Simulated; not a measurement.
Input

```
crystal:
  periodic: [false, false, false]
  atoms:
    - {symbol: Al, position_ang: [0.579908, -0.978651, 1.708769]}
    - {symbol: H, position_ang: [1.029630, -1.738289, 3.034001]}
    - {symbol: Te, position_ang: [1.835284, 1.344891, 1.172523]}
    - {symbol: Al, position_ang: [-0.719649, 1.859843, 0.486928]}
    - {symbol: H, position_ang: [-1.277695, 3.302701, 0.864135]}
    - {symbol: Te, position_ang: [-2.009542, -0.245783, 1.566185]}
    - {symbol: Al, position_ang: [-1.472045, -1.078769, -0.939880]}
    - {symbol: H, position_ang: [-2.614081, -1.915716, -1.668450]}
    - {symbol: Te, position_ang: [0.897505, -2.318816, -0.607745]}
    - {symbol: Al, position_ang: [1.611764, 0.197574, -1.255812]}
    - {symbol: H, position_ang: [2.862131, 0.351295, -2.229720]}
    - {symbol: Te, position_ang: [-0.723210, 1.219710, -2.130955]}
basis:
  gaussian: {orbitals: def2-TZVP, initial_orbitals: start.molden}
hamiltonian: {xc: pbe0, dispersion: d4}
scf: {omitted_lower_state_checks: [starts]}
output: {forces: true, orbitals: {seedname: orbitals}}
```

Command:

```sh
dft run in.yaml --threads 4 --pin off --events-out ev --progress --plain --max-ram 6963MiB
```

Geometry: PBE-D4/def2-SVP; core potentials replace the inner electrons of Te.

These are results of an electronic-structure code, RKS PBE0-D4/def2-TZVP, not measurements.

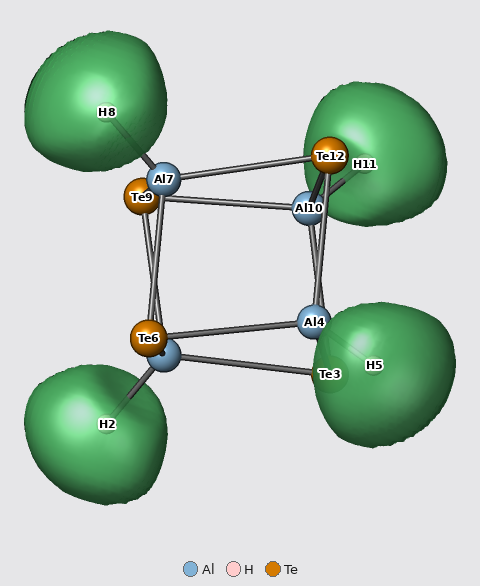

Al₄H₄Te₄ ((HAlTe)4 cubane). Isosurface of the ELF at 0.9 (green), seen from one side. Core shells and regions of very low density are left out.

Describe the localisation domains.

Answer. The ELF exceeds this value in four regions around hydrogen nuclei.

Values along some short contacts:
Al–Te (2.69 Å): the ELF peaks at about 0.85 between the atoms: a covalent bond. Al–H (1.59 Å): the ELF climbs to about 1 towards the hydrogen.

Cost: the PBE0-D4/def2-TZVP single point behind this (12 atoms in its input) took 41 s on 4 threads of Arm Neoverse V2. The host was shared with other jobs. The program was a development build.
